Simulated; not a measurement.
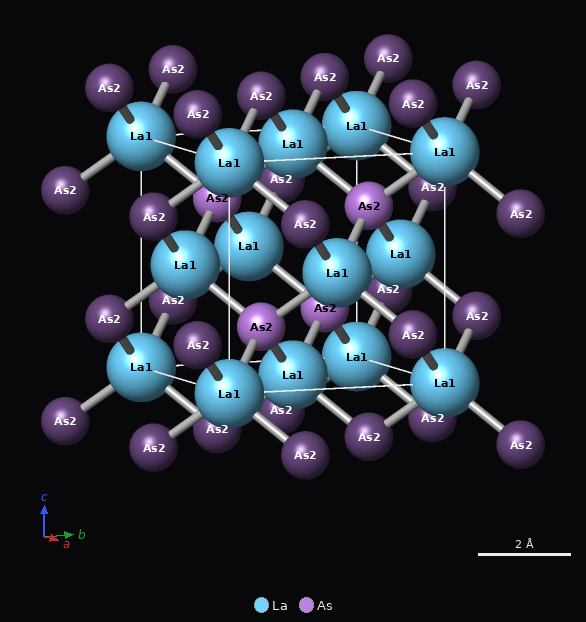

Figure 1. The structure (ball-and-stick view of the cell 4 times as large as that of the calculation, set on its symmetry axes, seen slightly off an axis; neighbours outside the cell are drawn fainter; atoms are numbered from 1 in the order of the input). An atom can appear more than once, as a periodic image.

## Run report: LaAs, single-point calculation

- system: LaAs (2 atoms in the cell)
- method: DFT, PBEsol, plane waves, PAW

The run did not end well. Figures and captions count atoms from 1; the log counts them from 0 in places.

**The input**
```yaml
crystal:
  lattice:
    - [0.0, 2.5354575158, 2.5354575158]
    - [2.5354575158, 0.0, 2.5354575158]
    - [2.5354575158, 2.5354575158, 0.0]
  atoms:
    - { symbol: La, position: [0.0, 0.0, 0.0] }
    - { symbol: As, position: [0.25, 0.25, 0.25] }
kpoints:
  mp_grid: { grid: [12, 12, 12] }
scf:
  occupations: { method: fermi_dirac, width: 0.05 }
  mixing: { algorithm: anderson, beta: 1.0, ndim: 1, preconditioner: none }
  max_iter: 75
hamiltonian:
  xc: pbesol
  pseudopotentials: { kind: paw }
output:
  forces: true
  stress: true
  eigenvalues: true
basis:
  ecutwfc: 600
```

Hardware: 1 thread of AMD EPYC (Zen 3), 32 GiB of memory available, shared host.

Launch command:
```bash
dft run input.yaml --threads 1 --pin off --max-ram 2048MiB --backend cpu --events-out ev --progress --plain --runs-dir out
```

**What the program printed**
```
Engine: dft, x86_64-unknown-linux-gnu
Pseudopotentials: kind: paw
Pseudopotential: La, paw, valence charge 11, recommended cutoff 420 eV (normal), La.paw
Pseudopotential: As, paw, valence charge 15, recommended cutoff 420 eV (normal), As.paw
Functional definition: PBEsol
  exchange = pbesol_x
  correlation = pbesol_c
Crystal: 2 atoms, lattice volume = 32.599 Å³
Basis set: ecut = 600 eV, 1067 PW (Γ), exchange–correlation on 60×60×60 points (8 copies of the dense FFT grid, shifted against one another)
Bands: 17, of which v1, the nominal top of the filled ones, is band 13 counted from 1 (12 counted from 0)
Symmetry: 24 space group operations
Space group: F-43m (ITA 216), of the structure as read, at distance tolerance 3.2e-5 Å
k-points: 72 of 1728 (time reversal used)
Non-local potential: La, projectors of the file, l = 0: 3, l = 1: 2, l = 2: 2, l = 3: 3
Non-local potential: As, projectors of the file, l = 0: 2, l = 1: 2, l = 2: 3, l = 3: 1
PAW form: soft (Blöchl's): semilocal exchange-correlation on the pseudo side does not see the compensation charge
PAW frozen core: La, regenerated for the run's functional, and the local potential with it (the file was generated under x = pbe(κ = 0.804, μ = 0.2195149727645171), c = pbe(β = 0.06672455060314922))
PAW frozen core: As, regenerated for the run's functional, and the local potential with it (the file was generated under x = pbe(κ = 0.804, μ = 0.2195149727645171), c = pbe(β = 0.06672455060314922))
PAW one-centre angular grid: La, 590 points (default); XC on 64 Gauss nodes
PAW one-centre angular grid: As, 590 points (default); XC on 64 Gauss nodes
Initial density: superposition of atomic densities (neutral atoms: chi_scale 0, normalization atom), corrected by the library's trained network
Initial wavefunctions: pseudopotential atomic-orbital guess
Functional: x = pbesol(κ = 0.804, μ = 0.12345679012345678), c = pbesol(β = 0.046)
SCF iter   1: F=—  HF=-10964.287500 eV  |F-HF|=—  |Δ(HF+E_count)|=         —  Δρ=2.33e-2  dr2=1.82e-1  ethr=1.77e-3  ⟨swp⟩=6.1  Hψ=5828  notcnv=0
SCF iter   2: F=—  HF=-10964.296819 eV  |F-HF|=—  |Δ(HF+E_count)|=   9.32e-3  Δρ=1.92e-2  dr2=1.80e-1  ethr=7.00e-4  ⟨swp⟩=4.1  Hψ=3092  notcnv=0
SCF iter   3: F=—  HF=-10964.338232 eV  |F-HF|=—  |Δ(HF+E_count)|=   4.14e-2  Δρ=2.54e-2  dr2=3.07e-1  ethr=6.94e-4  ⟨swp⟩=5.6  Hψ=2905  notcnv=0  defer=1
SCF iter   4: F=—  HF=-10964.443218 eV  |F-HF|=—  |Δ(HF+E_count)|=   1.05e-1  Δρ=3.30e-2  dr2=5.24e-1  ethr=6.94e-4  ⟨swp⟩=5.5  Hψ=3873  notcnv=0
SCF iter   5: F=—  HF=-10964.610136 eV  |F-HF|=—  |Δ(HF+E_count)|=   1.67e-1  Δρ=4.69e-2  dr2=1.05e0  ethr=6.94e-4  ⟨swp⟩=5.8  Hψ=4227  notcnv=0  defer=1
SCF iter   6: F=—  HF=-10965.108386 eV  |F-HF|=—  |Δ(HF+E_count)|=   4.98e-1  Δρ=6.26e-2  dr2=1.93e0  ethr=6.94e-4  ⟨swp⟩=5.9  Hψ=5215  notcnv=0
SCF iter   7: F=—  HF=-10965.850818 eV  |F-HF|=—  |Δ(HF+E_count)|=   7.42e-1  Δρ=1.01e-1  dr2=4.86e0  ethr=6.94e-4  ⟨swp⟩=6.0  Hψ=5957  notcnv=0  defer=4
SCF iter   8: F=—  HF=-10969.027187 eV  |F-HF|=—  |Δ(HF+E_count)|=    3.18e0  Δρ=1.39e-1  dr2=9.59e0  ethr=6.94e-4  ⟨swp⟩=7.5  Hψ=6335  notcnv=0  defer=3
SCF iter   9: F=—  HF=-10974.088439 eV  |F-HF|=—  |Δ(HF+E_count)|=    5.06e0  Δρ=3.45e-1  dr2=5.08e1  ethr=6.94e-4  ⟨swp⟩=11.9  Hψ=8992  notcnv=0  defer=52
SCF iter  10: F=—  HF=-11025.977494 eV  |F-HF|=—  |Δ(HF+E_count)|=    5.19e1  Δρ=4.95e-1  dr2=1.17e2  ethr=6.94e-4  ⟨swp⟩=11.0  Hψ=8752  notcnv=0  defer=8
SCF iter  11: F=—  HF=-11132.553089 eV  |F-HF|=—  |Δ(HF+E_count)|=    1.07e2  Δρ=2.41e0  dr2=2.21e3  ethr=6.94e-4  ⟨swp⟩=9.3  Hψ=9680  notcnv=0  defer=16
SCF iter  12: F=—  HF=-14493.139883 eV  |F-HF|=—  |Δ(HF+E_count)|=    3.36e3  Δρ=3.73e0  dr2=5.29e3  ethr=6.94e-4  ⟨swp⟩=18.5  Hψ=18639  notcnv=1  defer=72
SCF iter  13: F=—  HF=-15052.963291 eV  |F-HF|=—  |Δ(HF+E_count)|=    5.60e2  Δρ=4.64e0  dr2=8.03e3  ethr=6.94e-4  ⟨swp⟩=20.0  Hψ=30727  notcnv=1  defer=15
SCF iter  14: F=—  HF=-17676.805746 eV  |F-HF|=—  |Δ(HF+E_count)|=    2.62e3  Δρ=5.20e0  dr2=9.15e3  ethr=6.94e-4  ⟨swp⟩=20.3  Hψ=30648  notcnv=0  defer=173
SCF iter  15: F=—  HF=-16135.438211 eV  |F-HF|=—  |Δ(HF+E_count)|=    1.54e3  Δρ=5.20e0  dr2=9.17e3  ethr=6.94e-4  ⟨swp⟩=22.4  Hψ=34208  notcnv=0  defer=12
SCF iter  16: F=—  HF=-17692.540692 eV  |F-HF|=—  |Δ(HF+E_count)|=    1.56e3  Δρ=5.20e0  dr2=9.17e3  ethr=6.94e-4  ⟨swp⟩=20.3  Hψ=30068  notcnv=0  defer=173
SCF iter  17: F=—  HF=-16135.398378 eV  |F-HF|=—  |Δ(HF+E_count)|=    1.56e3  Δρ=5.20e0  dr2=9.17e3  ethr=6.94e-4  ⟨swp⟩=22.7  Hψ=34307  notcnv=0  defer=18
SCF iter  18: F=—  HF=-17692.585112 eV  |F-HF|=—  |Δ(HF+E_count)|=    1.56e3  Δρ=5.20e0  dr2=9.17e3  ethr=6.94e-4  ⟨swp⟩=20.3  Hψ=30030  notcnv=1  defer=172
SCF iter  19: F=—  HF=-16135.506987 eV  |F-HF|=—  |Δ(HF+E_count)|=    1.56e3  Δρ=5.20e0  dr2=9.17e3  ethr=6.94e-4  ⟨swp⟩=22.3  Hψ=34538  notcnv=0  defer=12
SCF iter  20: F=—  HF=-17692.589308 eV  |F-HF|=—  |Δ(HF+E_count)|=    1.56e3  Δρ=5.20e0  dr2=9.17e3  ethr=6.94e-4  ⟨swp⟩=20.1  Hψ=30300  notcnv=0  defer=175
SCF iter  21: F=—  HF=-16135.466418 eV  |F-HF|=—  |Δ(HF+E_count)|=    1.56e3  Δρ=5.20e0  dr2=9.17e3  ethr=6.94e-4  ⟨swp⟩=22.2  Hψ=34327  notcnv=0  defer=8
SCF iter  22: F=—  HF=-17692.556325 eV  |F-HF|=—  |Δ(HF+E_count)|=    1.56e3  Δρ=5.20e0  dr2=9.17e3  ethr=6.94e-4  ⟨swp⟩=20.0  Hψ=30174  notcnv=2  defer=178
SCF iter  23: F=—  HF=-16135.497752 eV  |F-HF|=—  |Δ(HF+E_count)|=    1.56e3  Δρ=5.20e0  dr2=9.17e3  ethr=6.94e-4  ⟨swp⟩=22.0  Hψ=34044  notcnv=0  defer=18
SCF iter  24: F=—  HF=-17692.545782 eV  |F-HF|=—  |Δ(HF+E_count)|=    1.56e3  Δρ=5.20e0  dr2=9.17e3  ethr=6.94e-4  ⟨swp⟩=20.2  Hψ=29988  notcnv=1  defer=175
SCF iter  25: F=—  HF=-16135.485720 eV  |F-HF|=—  |Δ(HF+E_count)|=    1.56e3  Δρ=5.20e0  dr2=9.17e3  ethr=6.94e-4  ⟨swp⟩=22.4  Hψ=34750  notcnv=0  defer=5
SCF iter  26: F=—  HF=-17692.591639 eV  |F-HF|=—  |Δ(HF+E_count)|=    1.56e3  Δρ=5.20e0  dr2=9.17e3  ethr=6.94e-4  ⟨swp⟩=20.3  Hψ=30587  notcnv=1  defer=178
SCF iter  27: F=—  HF=-16135.493135 eV  |F-HF|=—  |Δ(HF+E_count)|=    1.56e3  Δρ=5.20e0  dr2=9.17e3  ethr=6.94e-4  ⟨swp⟩=22.2  Hψ=34538  notcnv=0  defer=9
SCF iter  28: F=—  HF=-17692.582624 eV  |F-HF|=—  |Δ(HF+E_count)|=    1.56e3  Δρ=5.20e0  dr2=9.17e3  ethr=6.94e-4  ⟨swp⟩=20.1  Hψ=30209  notcnv=2  defer=178
SCF iter  29: F=—  HF=-16135.448504 eV  |F-HF|=—  |Δ(HF+E_count)|=    1.56e3  Δρ=5.20e0  dr2=9.17e3  ethr=6.94e-4  ⟨swp⟩=22.1  Hψ=34045  notcnv=0  defer=14
SCF iter  30: F=—  HF=-17692.564804 eV  |F-HF|=—  |Δ(HF+E_count)|=    1.56e3  Δρ=5.20e0  dr2=9.17e3  ethr=6.94e-4  ⟨swp⟩=20.3  Hψ=30463  notcnv=2  defer=171
SCF iter  31: F=—  HF=-16135.492366 eV  |F-HF|=—  |Δ(HF+E_count)|=    1.56e3  Δρ=5.20e0  dr2=9.17e3  ethr=6.94e-4  ⟨swp⟩=22.3  Hψ=34198  notcnv=0  defer=23
SCF iter  32: F=—  HF=-17692.533943 eV  |F-HF|=—  |Δ(HF+E_count)|=    1.56e3  Δρ=5.20e0  dr2=9.17e3  ethr=6.94e-4  ⟨swp⟩=20.3  Hψ=30395  notcnv=1  defer=174
```

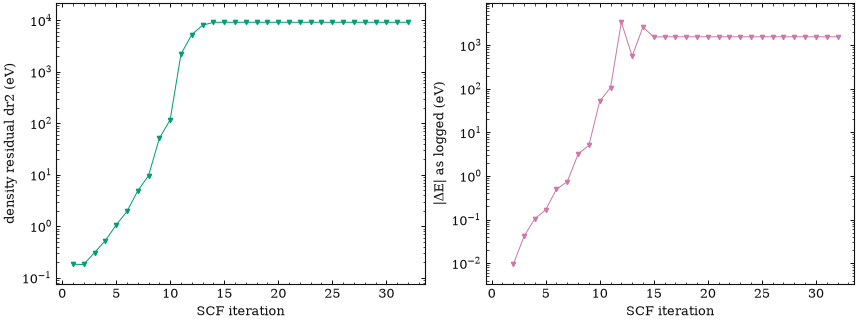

Figure 2. Convergence of the self-consistent field: density residual dr2 and size of the energy change against the SCF iteration. The run ended after 32 iterations.

**What the run reported**

```csv
quantity,value
outcome,stopped at the time limit
space group (tolerance 0.01 Å),F-43m (216)
wall time,2 min
peak memory,0.41 GiB
```

**What went wrong**

This input holds a deliberate fault: mixing far too strong (`scf.mixing`). Undamped mixing lets the charge slosh. The run was cut off by its time limit, so the output is incomplete. Warnings of the run: Warning: RAYON_NUM_THREADS=1 ignored (pool sized by the plan → 1); use --threads N.
